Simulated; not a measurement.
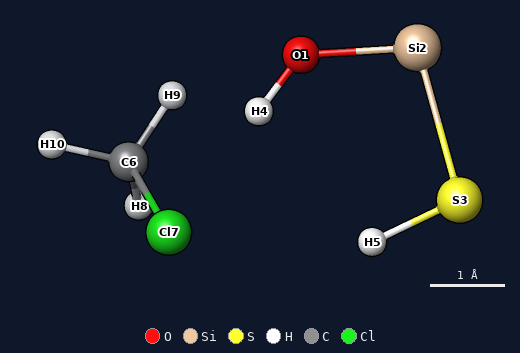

Fig. 1: The structure (ball-and-stick view, seen at a tilt; atoms are numbered from 1 in the order of the input). Bond lengths as drawn: C–Cl 1.78 Å, C–H 1.09 Å, H–O 0.97 Å, H–S 1.33 Å, O–Si 1.61 Å and S–Si 2.20 Å.

# Single-point calculation, with input and output: CH5ClOSSi

The run: single-point calculation of CH5ClOSSi. Method and program: SVWN5/6-31G*, RKS.

## Input file
```yaml
crystal:
  periodic: [false, false, false]
  atoms:
    - symbol: O
      position_ang: [0.420970, 0.132890, 1.674260]
    - symbol: Si
      position_ang: [1.428640, 1.217250, 2.306410]
    - symbol: S
      position_ang: [2.973760, 1.429170, 0.756170]
    - symbol: H
      position_ang: [0.488000, -0.340970, 0.835310]
    - symbol: H
      position_ang: [2.476080, 0.591870, -0.148560]
    - symbol: C
      position_ang: [-1.525000, -0.497780, -0.938860]
    - symbol: Cl
      position_ang: [0.180920, -0.938920, -1.174900]
    - symbol: H
      position_ang: [-1.807020, 0.188060, -1.731660]
    - symbol: H
      position_ang: [-1.626040, -0.026260, 0.033640]
    - symbol: H
      position_ang: [-2.115650, -1.407190, -0.988730]
basis:
  gaussian: {orbitals: "6-31G*"}
hamiltonian: {xc: {name: SVWN5}}
```

Machine: 1 thread of Intel Xeon @ 2.50GHz (Skylake/Cascade Lake), 189 GiB of memory available, shared host.

Command:
```bash
dft run run.yaml --threads 1 --pin off --max-ram 2610MiB --events-out events.jsonl --progress --plain --runs-dir runs
```

## Output
```
Functional definition: SVWN5
  name "SVWN5"
  exchange = slater_x
  correlation = vwn5_c
1169 factors; their error is unknown
mean field evaluation 1: about -34257.3946 eV, gradient 6.8e1 eV
mean field evaluation 2: about -34207.9168 eV, gradient 1.6e2 eV
mean field evaluation 4: about -34266.0385 eV, gradient 1.2e1 eV
mean field evaluation 8: about -34266.4863 eV, gradient 1.2e-1 eV
mean field evaluation 16: about -34266.4060 eV, gradient 4.8e-4 eV
mean field -34266.40595217 eV, -1259.2671921382 hartree, gradient 7.5e-5 eV, S^2 0.000000; 0 other end points of the search recorded, 0 dependent functions left out
reference -34266.40598351 eV, -1259.2671932899 hartree; 33, 33 occupied and 64, 64 virtual orbitals, 1169 factors
Total energy: -34266.40598351 eV, -1259.2671932899 hartree
```

## Results in brief

```tsv
quantity	value
outcome	converged
total energy	−1259.267193 hartree
basis functions	97
SCF solution under orbital rotations	stable
wall time	3.3 s
peak memory	0.13 GiB
```
